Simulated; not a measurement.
**BH6N: reaction (ligand exchange)**

Aim: the minimum-energy path and barrier of the reaction (ligand exchange). The ends are relaxed first, then joined by a nudged elastic band. Meant to form: B1–N5, H8–H2; to break: B1–H2, H8–N5. The start is a guess near the saddle point, from which both ends are pulled out.

Method: RKS PBE0-D4/def2-SVP.

### 1 Starting point

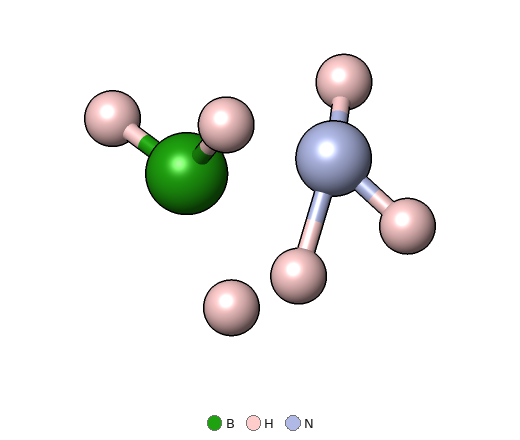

The starting structure, seen from a chosen angle (boron green, hydrogen pink, nitrogen light blue).

Structure file:

```xyz
8

B     0.0000    0.0000    0.0000
H     0.0000    0.0000    1.5400
H     1.0305    0.0000   -0.5950
H    -1.0305    0.0000   -0.5950
N     0.0773   -1.7539    0.5833
H    -0.4410   -2.5119    0.0539
H     0.6400   -2.0009    1.4471
H     0.0395   -0.8969    1.5631
```

### 2 A restrained relaxation towards end A

Springs on the bonds that form and break draw the guess towards this end; the thresholds are loose.

Input file input.yaml:

```yaml
crystal:
  periodic: [false, false, false]
  atoms:
    - { symbol: B, position_ang: [0.0, 0.0, 0.0] }
    - { symbol: H, position_ang: [0.0, 0.0, 1.54] }
    - { symbol: H, position_ang: [1.0305, 0.0, -0.595] }
    - { symbol: H, position_ang: [-1.0305, 0.0, -0.595] }
    - { symbol: "N", position_ang: [0.0773, -1.7539, 0.5833] }
    - { symbol: H, position_ang: [-0.441, -2.5119, 0.0539] }
    - { symbol: H, position_ang: [0.64, -2.0009, 1.4471] }
    - { symbol: H, position_ang: [0.0395, -0.8969, 1.5631] }
basis:
  gaussian: { orbitals: def2-SVP }
hamiltonian:
  xc: pbe0
  dispersion: d4
relax:
  f_tol: 0.15
  max_steps: 25
  restrain:
    - { distance: [0, 4], at: 2.75, k: 30.0 }
    - { distance: [7, 1], at: 1.86, k: 30.0 }
    - { distance: [0, 1], at: 1.19, k: 30.0 }
    - { distance: [7, 4], at: 1.06, k: 30.0 }
output:
  orbitals: {}
```

The run is started by

```sh
$ dft run input.yaml --threads 1 --pin off --max-ram 2048MiB --backend cpu --events-out ev --progress --plain --runs-dir out
```

Log:

```text
Warning: RAYON_NUM_THREADS=1 ignored (pool sized by the plan → 1); use --threads N
The last accepted step is kept in <dir> (removed where the run ends without a failure and the disk answers)
Engine: dft, aarch64-unknown-linux-gnu
Functional definition: PBE0
  parameter a = 0.25
  parameter kappa = 0.804
  parameter beta = 0.06672455060314922
  exchange = (1 - a)*pbe_x(kappa = kappa, mu = beta*pi^2/3) + a*exact_x
  correlation = pbe_c(beta = beta)
660 factors; integrals over basis functions are off by at most 3.9e-4 eV
mean field evaluation 1: about -2250.7185 eV, gradient 4.5e1 eV
mean field evaluation 2: about -2242.0298 eV, gradient 7.3e1 eV
mean field evaluation 4: about -2254.9508 eV, gradient 2.6e0 eV
mean field evaluation 8: about -2254.9753 eV, gradient 1.8e-2 eV
mean field -2254.97534846 eV, -82.8688155789 hartree, gradient 2.0e-5 eV, S^2 0.000000; 0 other end points of the search recorded, 0 dependent functions left out
the calculation of the forces begins
reference -2254.97537177 eV, -82.8688164354 hartree; 9, 9 occupied and 49, 49 virtual orbitals, 660 factors
relax step   1: F+E_penalty+E_count = -2255.03785150 eV  Δ(F+E_penalty+E_count) = +0.000e0 eV  max|allowed force component| = 4.479e0 eV/Å  E_restraint = 28.74848245 eV  max|allowed force component, restraints' pulls added| = 3.407e1 eV/Å  Δτ_max = 0.0000 Å  (23 SCF iters, accepted)
  distance B 0 - N 4 = 1.8500 Å
  distance H 7 - H 1 = 0.8981 Å
  distance B 0 - H 1 = 1.5400 Å
  distance H 7 - N 4 = 1.3023 Å
these checks for a lower state are left out or cut short: starts, cluster_reference, orbital_swaps, neighbouring_geometries, increment
661 factors; integrals over basis functions are off by at most 1.1e-3 eV
mean field evaluation 16: about -2255.3349 eV, gradient 8.8e-1 eV
mean field -2255.33822764 eV, -82.8821511426 hartree, gradient 4.9e-5 eV, S^2 0.000000; 0 other end points of the search recorded, 0 dependent functions left out
the calculation of the forces begins
reference -2255.33825055 eV, -82.8821519846 hartree; 9, 9 occupied and 49, 49 virtual orbitals, 661 factors
relax step   2: F+E_penalty+E_count = -2255.39994380 eV  Δ(F+E_penalty+E_count) = -3.621e-1 eV  max|allowed force component| = 3.610e0 eV/Å  E_restraint = 13.83035230 eV  max|allowed force component, restraints' pulls added| = 2.208e1 eV/Å  Δτ_max = 0.1948 Å  (28 SCF iters, accepted)
  distance B 0 - N 4 = 2.0772 Å
  distance H 7 - H 1 = 1.2367 Å
  distance B 0 - H 1 = 1.4346 Å
  distance H 7 - N 4 = 1.2051 Å
these checks for a lower state are left out or cut short: starts, cluster_reference, orbital_swaps, neighbouring_geometries, increment
660 factors; integrals over basis functions are off by at most 1.8e-3 eV
mean field -2255.91578468 eV, -82.9033759724 hartree, gradient 5.5e-5 eV, S^2 0.000000; 0 other end points of the search recorded, 0 dependent functions left out
the calculation of the forces begins
reference -2255.91580756 eV, -82.9033768130 hartree; 9, 9 occupied and 49, 49 virtual orbitals, 660 factors
relax step   3: F+E_penalty+E_count = -2255.97382088 eV  Δ(F+E_penalty+E_count) = -5.739e-1 eV  max|allowed force component| = 4.068e0 eV/Å  E_restraint = 3.83871328 eV  max|allowed force component, restraints' pulls added| = 9.649e0 eV/Å  Δτ_max = 0.1949 Å  (26 SCF iters, accepted)
  distance B 0 - N 4 = 2.3447 Å
  distance H 7 - H 1 = 1.5757 Å
  distance B 0 - H 1 = 1.2932 Å
  distance H 7 - N 4 = 1.0734 Å
these checks for a lower state are left out or cut short: starts, cluster_reference, orbital_swaps, neighbouring_geometries, increment
660 factors; integrals over basis functions are off by at most 1.1e-3 eV
mean field evaluation 32: about -2256.8982 eV, gradient 5.3e-6 eV
mean field -2256.89816595 eV, -82.9394778180 hartree, gradient 5.4e-6 eV, S^2 0.000000; 0 other end points of the search recorded, 0 dependent functions left out
the calculation of the forces begins
reference -2256.89818887 eV, -82.9394786603 hartree; 9, 9 occupied and 49, 49 virtual orbitals, 660 factors
relax step   4: F+E_penalty+E_count = -2256.95424352 eV  Δ(F+E_penalty+E_count) = -9.804e-1 eV  max|allowed force component| = 3.300e0 eV/Å  E_restraint = 0.33770739 eV  max|allowed force component, restraints' pulls added| = 3.726e0 eV/Å  Δτ_max = 0.1934 Å  (25 SCF iters, accepted)
  distance B 0 - N 4 = 2.6036 Å
  distance H 7 - H 1 = 1.8439 Å
  distance B 0 - H 1 = 1.2034 Å
  distance H 7 - N 4 = 1.0345 Å
these checks for a lower state are left out or cut short: starts, cluster_reference, orbital_swaps, neighbouring_geometries, increment
660 factors; integrals over basis functions are off by at most 1.0e-3 eV
mean field -2257.66103444 eV, -82.9675127179 hartree, gradient 3.2e-5 eV, S^2 0.000000; 0 other end points of the search recorded, 0 dependent functions left out
the calculation of the forces begins
reference -2257.66105710 eV, -82.9675135508 hartree; 9, 9 occupied and 49, 49 virtual orbitals, 660 factors
relax step   5: F+E_penalty+E_count = -2257.71643591 eV  Δ(F+E_penalty+E_count) = -7.622e-1 eV  max|allowed force component| = 2.416e0 eV/Å  E_restraint = 0.14438259 eV  max|allowed force component, restraints' pulls added| = 2.868e0 eV/Å  Δτ_max = 0.1999 Å  (26 SCF iters, accepted)
  distance B 0 - N 4 = 2.6620 Å
  distance H 7 - H 1 = 1.8916 Å
  distance B 0 - H 1 = 1.1955 Å
  distance H 7 - N 4 = 1.0306 Å
these checks for a lower state are left out or cut short: starts, cluster_reference, orbital_swaps, neighbouring_geometries, increment
660 factors; integrals over basis functions are off by at most 9.8e-4 eV
mean field -2258.08011173 eV, -82.9829135242 hartree, gradient 5.3e-5 eV, S^2 0.000000; 0 other end points of the search recorded, 0 dependent functions left out
the calculation of the forces begins
reference -2258.08013420 eV, -82.9829143502 hartree; 9, 9 occupied and 49, 49 virtual orbitals, 660 factors
relax step   6: F+E_penalty+E_count = -2258.13448898 eV  Δ(F+E_penalty+E_count) = -4.181e-1 eV  max|allowed force component| = 1.418e0 eV/Å  E_restraint = 0.01790105 eV  max|allowed force component, restraints' pulls added| = 1.102e0 eV/Å  Δτ_max = 0.2000 Å  (26 SCF iters, accepted)
  distance B 0 - N 4 = 2.7206 Å
  distance H 7 - H 1 = 1.8668 Å
  distance B 0 - H 1 = 1.2019 Å
  distance H 7 - N 4 = 1.0482 Å
these checks for a lower state are left out or cut short: starts, cluster_reference, orbital_swaps, neighbouring_geometries, increment
660 factors; integrals over basis functions are off by at most 1.0e-3 eV
mean field -2258.14149279 eV, -82.9851692369 hartree, gradient 2.4e-5 eV, S^2 0.000000; 0 other end points of the search recorded, 0 dependent functions left out
the calculation of the forces begins
reference -2258.14151533 eV, -82.9851700651 hartree; 9, 9 occupied and 49, 49 virtual orbitals, 660 factors
relax step   7: F+E_penalty+E_count = -2258.19618183 eV  Δ(F+E_penalty+E_count) = -6.169e-2 eV  max|allowed force component| = 1.147e0 eV/Å  E_restraint = 0.01499212 eV  max|allowed force component, restraints' pulls added| = 5.930e-1 eV/Å  Δτ_max = 0.2000 Å  (24 SCF iters, accepted)
  distance B 0 - N 4 = 2.7284 Å
  distance H 7 - H 1 = 1.8726 Å
  distance B 0 - H 1 = 1.1992 Å
  distance H 7 - N 4 = 1.0429 Å
these checks for a lower state are left out or cut short: starts, cluster_reference, orbital_swaps, neighbouring_geometries, increment
660 factors; integrals over basis functions are off by at most 9.8e-4 eV
mean field -2258.16917812 eV, -82.9861866540 hartree, gradient 2.3e-5 eV, S^2 0.000000; 0 other end points of the search recorded, 0 dependent functions left out
the calculation of the forces begins
reference -2258.16920076 eV, -82.9861874857 hartree; 9, 9 occupied and 49, 49 virtual orbitals, 660 factors
relax step   8: F+E_penalty+E_count = -2258.22403568 eV  Δ(F+E_penalty+E_count) = -2.785e-2 eV  max|allowed force component| = 8.571e-1 eV/Å  E_restraint = 0.01308608 eV  max|allowed force component, restraints' pulls added| = 1.493e-1 eV/Å  Δτ_max = 0.2000 Å  (24 SCF iters, accepted)
  distance B 0 - N 4 = 2.7360 Å
  distance H 7 - H 1 = 1.8698 Å
  distance B 0 - H 1 = 1.1975 Å
  distance H 7 - N 4 = 1.0371 Å
these checks for a lower state are left out or cut short: starts, cluster_reference, orbital_swaps, neighbouring_geometries, increment
660 factors; integrals over basis functions are off by at most 9.4e-4 eV
mean field evaluation 64: about -2258.1419 eV, gradient 2.4e-4 eV
mean field -2258.14188835 eV, -82.9851837733 hartree, gradient 2.5e-5 eV, S^2 0.000000; 0 other end points of the search recorded, 0 dependent functions left out
the calculation of the forces begins
reference -2258.14191128 eV, -82.9851846161 hartree; 9, 9 occupied and 49, 49 virtual orbitals, 660 factors
relax step   9: F+E_penalty+E_count = -2258.19694134 eV  Δ(F+E_penalty+E_count) = +2.709e-2 eV  max|allowed force component| = 1.195e0 eV/Å  E_restraint = 0.02481160 eV  max|allowed force component, restraints' pulls added| = 1.286e0 eV/Å  Δτ_max = 0.1952 Å  (24 SCF iters, rejected (line search))
  distance B 0 - N 4 = 2.7379 Å
  distance H 7 - H 1 = 1.8899 Å
  distance B 0 - H 1 = 1.2033 Å
  distance H 7 - N 4 = 1.0391 Å
these checks for a lower state are left out or cut short: starts, cluster_reference, orbital_swaps, neighbouring_geometries, increment
660 factors; integrals over basis functions are off by at most 9.7e-4 eV
mean field -2258.16919400 eV, -82.9861872376 hartree, gradient 4.5e-5 eV, S^2 0.000000; 0 other end points of the search recorded, 0 dependent functions left out
the calculation of the forces begins
reference -2258.16921668 eV, -82.9861880710 hartree; 9, 9 occupied and 49, 49 virtual orbitals, 660 factors
relax step  10: F+E_penalty+E_count = -2258.22414901 eV  Δ(F+E_penalty+E_count) = -1.133e-4 eV  max|allowed force component| = 9.225e-1 eV/Å  E_restraint = 0.01031540 eV  max|allowed force component, restraints' pulls added| = 1.681e-1 eV/Å  Δτ_max = 0.0543 Å  (22 SCF iters, accepted)
  distance B 0 - N 4 = 2.7373 Å
  distance H 7 - H 1 = 1.8675 Å
  distance B 0 - H 1 = 1.1984 Å
  distance H 7 - N 4 = 1.0400 Å
these checks for a lower state are left out or cut short: starts, cluster_reference, orbital_swaps, neighbouring_geometries, increment
660 factors; integrals over basis functions are off by at most 9.4e-4 eV
mean field -2258.17429684 eV, -82.9863747635 hartree, gradient 3.8e-5 eV, S^2 0.000000; 0 other end points of the search recorded, 0 dependent functions left out
the calculation of the forces begins
reference -2258.17431949 eV, -82.9863755959 hartree; 9, 9 occupied and 49, 49 virtual orbitals, 660 factors
relax step  11: F+E_penalty+E_count = -2258.22922938 eV  Δ(F+E_penalty+E_count) = -5.080e-3 eV  max|allowed force component| = 9.737e-1 eV/Å  E_restraint = 0.01152598 eV  max|allowed force component, restraints' pulls added| = 2.731e-2 eV/Å  Δτ_max = 0.0765 Å  (21 SCF iters, accepted)
  distance B 0 - N 4 = 2.7359 Å
  distance H 7 - H 1 = 1.8688 Å
  distance B 0 - H 1 = 1.1980 Å
  distance H 7 - N 4 = 1.0393 Å
660 factors; integrals over basis functions are off by at most 9.4e-4 eV
mean field -2258.17429684 eV, -82.9863747635 hartree, gradient 3.8e-5 eV, S^2 0.000000; 1 other end points of the search recorded, 0 dependent functions left out
the calculation of the forces begins
reference -2258.17431949 eV, -82.9863755959 hartree; 9, 9 occupied and 49, 49 virtual orbitals, 660 factors
Total energy: -2258.22925202 eV, -82.9883943291 hartree
Atom 0 at     0.026124     0.241194     0.021537 Å, force     0.032933    -0.456629    -0.064191 eV/Å
Atom 1 at    -0.190088     0.529659     1.164027 Å, force    -0.045750     0.317366     0.178727 eV/Å
Atom 2 at     1.161339     0.218477    -0.386501 Å, force    -0.000754     0.009150     0.002554 eV/Å
Atom 3 at    -0.899534     0.053967    -0.730500 Å, force     0.014007     0.004238     0.003439 eV/Å
Atom 4 at     0.025159    -2.242456     1.169013 Å, force    -0.144907     0.973672     0.046289 eV/Å
Atom 5 at    -0.588279    -2.438193     0.380852 Å, force     0.000428    -0.005543     0.000974 eV/Å
Atom 6 at     0.986946    -2.225849     0.836713 Å, force     0.002396    -0.014282    -0.008898 eV/Å
Atom 7 at    -0.205866    -1.300399     1.542258 Å, force     0.141648    -0.827972    -0.158893 eV/Å
Dipole moment:     0.038266     0.001293    -0.127798 e Å
```

Run time: 15 s. Hardware: 1 thread of Arm Neoverse V1, shared host; peak memory 0.11 GiB.

Relaxation path:

| step | energy from step 1 (eV) | largest force component (eV/Å) |
| --- | --- | --- |
| 1 | 0.0000 | 4.4795 |
| 2 | -0.3621 | 3.6104 |
| 3 | -0.9360 | 4.0676 |
| 4 | -1.9164 | 3.2997 |
| 5 | -2.6786 | 2.4164 |
| 6 | -3.0966 | 1.4179 |
| 7 | -3.1583 | 1.1468 |
| 8 | -3.1862 | 0.8571 |
| 9x | -3.1591 | 1.1945 |
| 10 | -3.1863 | 0.9225 |
| 11 | -3.1914 | 0.9737 |

Step 1 is the start. 1 step was tried and not accepted (9; marked x where the table lists them). Energies and forces in the table leave out the springs, which the log lists apart; the run stops on the force with the springs' pull added.

After: Bond lengths: B1–H2 1.198 Å, B1–H3 1.207 Å, B1–H4 1.207 Å, N5–H6 1.018 Å, N5–H7 1.018 Å, N5–H8 1.039 Å. Angles: H2–B1–H3 119.8°, H2–B1–H4 119.5°, H3–B1–H4 120.5°, H6–N5–H7 108.7°, H6–N5–H8 108.6°, H7–N5–H8 108.2°.

Pairs that crossed the distance rule for bonds on the way: came closer B1–H2, N5–H8; moved apart B1–N5, H2–H8.

### 3 Relaxing end A

It starts where the restrained run ended.

Input file input.yaml:

```yaml
crystal:
  periodic: [false, false, false]
  atoms:
    - { symbol: B, position_ang: [0.026124, 0.241194, 0.021537] }
    - { symbol: H, position_ang: [-0.190088, 0.529659, 1.164027] }
    - { symbol: H, position_ang: [1.161339, 0.218477, -0.386501] }
    - { symbol: H, position_ang: [-0.899534, 0.053967, -0.7305] }
    - { symbol: "N", position_ang: [0.025159, -2.242456, 1.169013] }
    - { symbol: H, position_ang: [-0.588279, -2.438193, 0.380852] }
    - { symbol: H, position_ang: [0.986946, -2.225849, 0.836713] }
    - { symbol: H, position_ang: [-0.205866, -1.300399, 1.542258] }
basis:
  gaussian: { orbitals: def2-SVP }
hamiltonian:
  xc: pbe0
  dispersion: d4
relax:
  f_tol: 0.03
  max_steps: 50
```

The run is started by

```sh
$ dft run input.yaml --threads 1 --pin off --max-ram 2048MiB --backend cpu --events-out ev --progress --plain --runs-dir out
```

Log, shortened:

```text
Warning: RAYON_NUM_THREADS=1 ignored (pool sized by the plan → 1); use --threads N
[...]
[... 1 set-up line as earlier in the session ...]
[...]
652 factors; integrals over basis functions are off by at most 4.3e-4 eV
[...]
mean field -2258.17428630 eV, -82.9863743760 hartree, gradient 1.9e-5 eV, S^2 0.000000; 0 other end points of the search recorded, 0 dependent functions left out
[...]
reference -2258.17430891 eV, -82.9863752069 hartree; 9, 9 occupied and 49, 49 virtual orbitals, 652 factors
[...]
Atom 3 at    -1.075848     0.003809    -0.328345 Å, force     0.000043     0.000301    -0.000126 eV/Å
Atom 4 at     0.041795    -1.629002     0.822359 Å, force     0.000128    -0.000342    -0.000035 eV/Å
Atom 5 at    -0.128826    -2.344116     0.114553 Å, force    -0.000112    -0.000145    -0.000067 eV/Å
Atom 6 at     0.939154    -1.835941     1.262147 Å, force     0.000128    -0.000034     0.000063 eV/Å
Atom 7 at    -0.681764    -1.720451     1.536215 Å, force    -0.000027    -0.000035     0.000078 eV/Å
Dipole moment:     0.003451    -1.093186     0.480881 e Å
```

Wall time 19 s (1 thread of Arm Neoverse V1, shared host); peak memory 0.11 GiB.

Relaxation path:

| step | energy from step 1 (eV) | largest force component (eV/Å) |
| --- | --- | --- |
| 1 | 0.0000 | 0.9737 |
| 2 | -0.0716 | 1.6852 |
| 3 | -0.1561 | 1.5252 |
| 4 | -0.4155 | 1.5815 |
| 5 | -0.9952 | 1.9914 |
| 6 | -1.1823 | 3.8623 |
| 7 | -1.4063 | 0.1910 |
| 8 | -1.4496 | 0.3967 |
| 9x | -1.4122 | 1.2063 |
| 10 | -1.4775 | 0.1705 |
| 11 | -1.4896 | 0.0106 |
| 12 | -1.4902 | 0.0469 |
| 13 | -1.4902 | 0.0321 |
| 14 | -1.4903 | 0.0004 |

Step 1 is the start. 1 step was tried and not accepted (9; marked x where the table lists them).

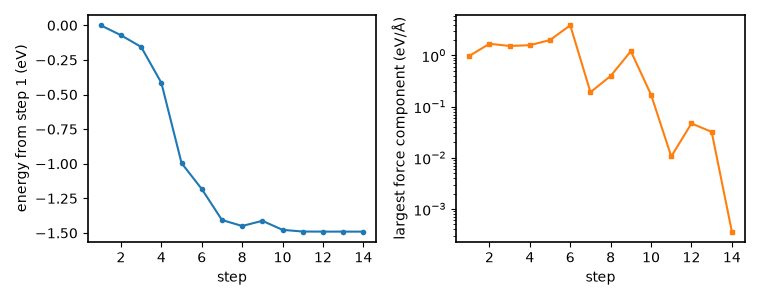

Energy and largest force along the relaxation.

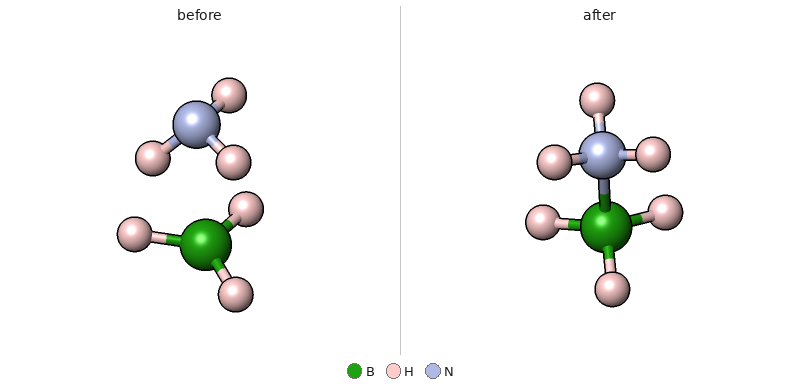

Before and after, at one scale.

After: Bond lengths: B1–H2 1.225 Å, B1–H3 1.225 Å, B1–H4 1.225 Å, B1–N5 1.635 Å, N5–H6 1.021 Å, N5–H7 1.021 Å, N5–H8 1.021 Å. Angles: H2–B1–H3 113.2°, H2–B1–H4 113.2°, H2–B1–N5 105.5°, H3–B1–H4 113.2°, H3–B1–N5 105.5°, H4–B1–N5 105.5°, B1–N5–H6 111.2°, B1–N5–H7 111.2°, B1–N5–H8 111.2°, H6–N5–H7 107.7°, H6–N5–H8 107.7°, H7–N5–H8 107.7°.

Pairs that crossed the distance rule for bonds on the way: came closer B1–N5.

(Part 1 of 4 ends here.)
